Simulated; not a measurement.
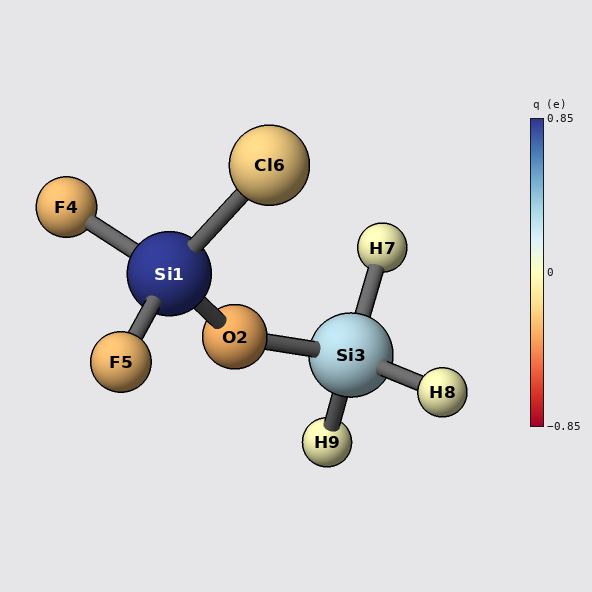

Atoms are coloured by their Mulliken charges. The computed structure is the end point of a PBE0-D4/def2-TZVP optimisation. Method: RKS PBE0-D4/def2-TZVP.

List the Mulliken charges.

```json
{"atom": "Si1", "value (e)": "0.82"}
{"atom": "O2", "value (e)": "−0.31"}
{"atom": "Si3", "value (e)": "0.28"}
{"atom": "F4", "value (e)": "−0.27"}
{"atom": "F5", "value (e)": "−0.27"}
{"atom": "Cl6", "value (e)": "−0.20"}
{"atom": "H7", "value (e)": "−0.02"}
{"atom": "H8", "value (e)": "−0.02"}
{"atom": "H9", "value (e)": "−0.02"}
```

Mulliken values depend strongly on the basis set and can even reverse the polarity of a bond.

Timing: the PBE0-D4/def2-TZVP vibrational analysis behind this took 78 s of wall time on one NVIDIA H100 GPU, with 4 threads of AMD EPYC 7R13. Shared host and GPU; development build.
